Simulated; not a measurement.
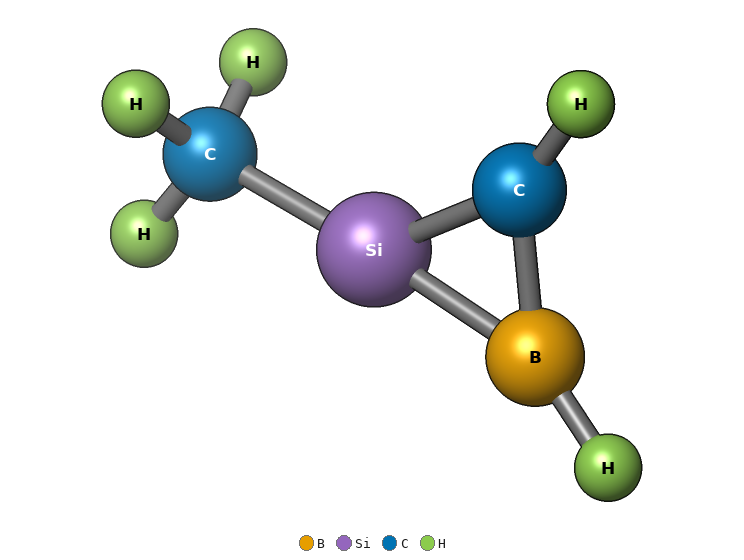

The geometry was computed by an optimisation with PBE0-D4/def2-TZVP. No frequency run is at hand to confirm it as a minimum. Level of theory: RKS PBE0-D4/def2-TZVP.

Computed properties:

The species is C₂H₅BSi.
- dipole moment: 2.86 D
- dispersion correction: −14.1 kJ/mol

Timing: the PBE0-D4/def2-TZVP run behind this (9 atoms in its input) took 97 s of wall time on 2 threads of Arm Neoverse V2. The host was shared, so the time is rough. The program was a development build.
